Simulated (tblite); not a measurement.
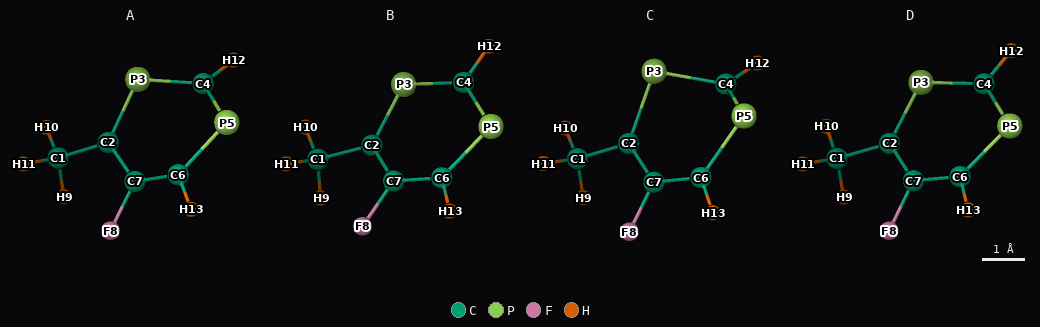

4 geometries from one relaxation of C5H5FP2, in shuffled order. The picture is a ball-and-stick view, seen from a free direction.

Method: GFN2-xTB geometry optimisation, gas phase (tblite 0.8.0). 

Put them in the order of the run, from the start to the converged end.

C, A, D, B. They are steps 0, 4, 11, 45, at +147.4 kJ/mol, +36.9 kJ/mol, +9.31 kJ/mol relative to the last. The largest move after the best rigid fit is that of H12, 0.66 Å. By element the largest moves are H 0.66 Å, P 0.59 Å, F 0.29 Å, C 0.12 Å. Among the contacts that change: C2–P3 1.868 → 1.745 Å, P5–C6 1.835 → 1.731 Å, P3–C4 1.819 → 1.727 Å, C4–P5 1.814 → 1.728 Å. Among the angles between lasting bonds that change: P3–C4–P5 120.1° → 132.3°, C2–P3–C4 97.8° → 103.8°, P5–C4–H12 119.6° → 114.2°. Among other motions, torsion angles change about P3–C4 by about 50°, C4–P5 by about 45°, C2–P3 by about 25°. After 45 geometry steps the energy has fallen by 147.4 kJ/mol.

The GFN2-xTB geometry optimisation behind this (13 atoms in its input) took 0.24 s (wall time) on one thread of Arm Neoverse V2, with a peak memory of 0.18 GiB. The host was shared with other jobs.
